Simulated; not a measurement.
CH6B: several calculations on one system

**1. Relaxation**

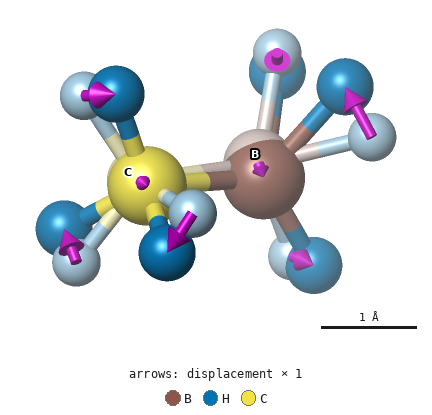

This is a relaxation of CH₆B (multiplicity 2). The starting structure is drawn faded, the final one solid; purple arrows show the displacements, at their true length. The two geometries are superimposed by the best rigid fit.

Style: ball-and-stick. Shown at a tilt.

The run was meant to prepare an end point of a later path (reaction) calculation, from a guessed geometry; whether the relaxed structure still is that end point isn't judged here.

The calculation used an electronic-structure code, UKS LDA/def2-SVP. Set-up: collinear spin; force threshold 0.03 eV/Å; at most 50 steps.

Q: Atoms of which element are displaced furthest, and by how much?

A: Hydrogen: up to 0.61 Å, against 0.17 Å for boron.

Q: What did the optimiser do to the structure, and how much energy did it gain?

A: Over 9 accepted moves (10 points after the start) the energy falls by 5.11 kcal/mol. Largest force component: 0.84 eV/Å at the start, 0.0072 eV/Å at the end. The line search rejected the trial step at point 5 of the run, counted from 0. The largest move after the best rigid fit is that of an H atom, 0.61 Å. By element the largest moves are H 0.61 Å, B 0.17 Å, C 0.13 Å. Near-neighbour distances that change, for instance: B–H 1.217 → 1.308 Å, C–H 1.154 → 1.115 Å, B–H 1.234 → 1.215 Å, B–H 1.294 → 1.308 Å. Bond angles that change, for instance: H–B–H 73.0° → 52.8°, H–B–H 94.6° → 110.9°, H–B–H 126.1° → 110.8°.

**2. Relaxation**

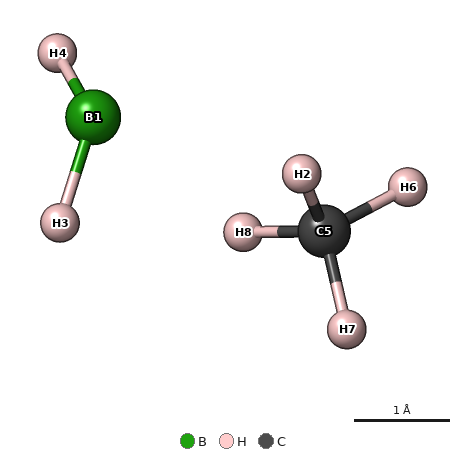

CH6B (multiplicity 2), before the relaxation. The picture is a ball-and-stick view, seen from a free direction.

The run was meant to prepare an end point of a later path (reaction) calculation, from a guessed geometry; whether the relaxed structure still is that end point isn't judged here.

Computed with UKS LDA/def2-SVP.

Input
```yaml
crystal:
  periodic: [false, false, false]
  atoms:
    - { symbol: B, position_ang: [-0.01519, -0.170351, -0.364756] }
    - { symbol: H, position_ang: [0.080882, -0.798211, 1.933605] }
    - { symbol: H, position_ang: [1.074522, 0.37216, -0.419958] }
    - { symbol: H, position_ang: [-1.133734, 0.308362, -0.428688] }
    - { symbol: C, position_ang: [0.015714, -0.093764, 2.795159] }
    - { symbol: H, position_ang: [-0.626897, -0.56598, 3.564574] }
    - { symbol: H, position_ang: [1.034344, 0.074168, 3.194784] }
    - { symbol: H, position_ang: [-0.429541, 0.873516, 2.486779] }
magnetization:
  spin_polarized: true
  initial_magnetization: 1
basis:
  gaussian: { orbitals: def2-SVP }
hamiltonian:
  xc: lda
relax:
  f_tol: 0.03
  max_steps: 50
output:
  orbitals: {}
```

Run as
```bash
dft run input.yaml --threads 1 --pin off --max-ram 2048MiB --backend cpu --events-out ev --progress --plain --runs-dir out
```

Question: Where does the relaxation end?

Answer: B1 moves most after the best rigid fit: 1.11 Å. Largest moves by element: B 1.11 Å, H 0.86 Å, C 0.46 Å. Some distances before and after: B1–C5 3.161 → 1.649 Å, B1–H2 2.385 → 1.301 Å, H2–C5 1.115 → 1.788 Å, C5–H8 1.109 → 1.128 Å. New bonds form, among them: B1–C5 (3.16 → 1.65 Å), B1–H2 (2.38 → 1.30 Å). Bonds break, among them: H2–C5 (1.11 → 1.79 Å). Among the angles between lasting bonds that change: H3–B1–H4 130.1° → 119.8°. The energy falls by 24.5 kcal/mol in 12 accepted moves (14 points after the start). The largest force component goes from 0.26 to 0.014 eV/Å. The line search rejected the trial steps at points 8, 13 of the run, counted from 0.

The structure at the end:

```xyz
8

B    -0.0131   -0.0385    0.7353
H     0.1955   -1.2331    1.2063
H     0.9603    0.4075    0.1522
H    -1.1022   -0.0440    0.1833
C     0.0096    0.1047    2.3778
H    -0.7843   -0.4091    2.9529
H     0.9967    0.0174    2.8691
H    -0.2625    1.1950    2.2846
```

After the run, drawn alike:

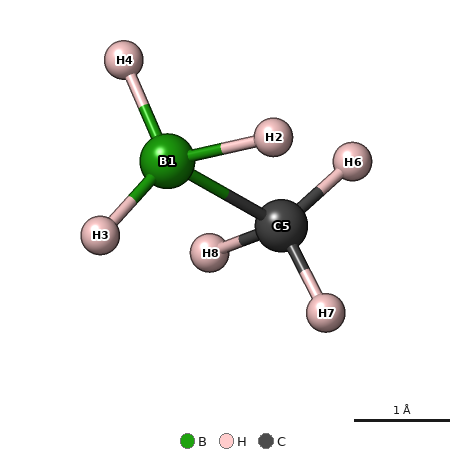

Limits of the set-up: the start holds two separate molecules, 2.4 Å apart at their closest, whose relative position is a soft coordinate and is computed without a dispersion correction.

**3. Path**

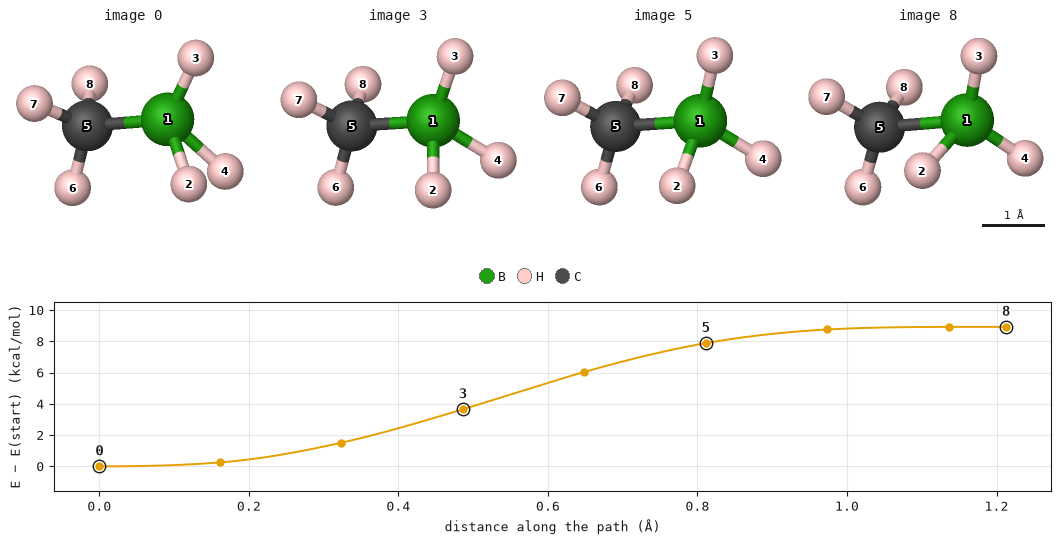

NEB run on CH$_{6}$B (multiplicity 2). Images are numbered from 0 (start) to 8 (end). A ball-and-stick model, seen from a free direction.

These are results of UKS LDA/def2-SVP, not measurements. Settings: 7 movable images; climbing image; force threshold 0.05 eV/Å; iteration limit 60; starting path through a guess of the saddle point.

What happens along the path, and what is the barrier?

Answer. No barrier shows: the energy is highest at the end, and the end lies 8.9 kcal/mol above the start. No bond forms or breaks between the ends. The band converged in 18 iterations. The largest component of the band force went from 36 to 0.039 eV/Å.

Wall times with 8 atoms in the input: LDA/def2-SVP relaxation (2 runs), 12 to 15 s each; LDA/def2-SVP path search, 1.9 min. They ran on one thread of Arm Neoverse V1. The times give a sense of scale, and aren't a controlled comparison. The hosts were shared, and the program was a development build.
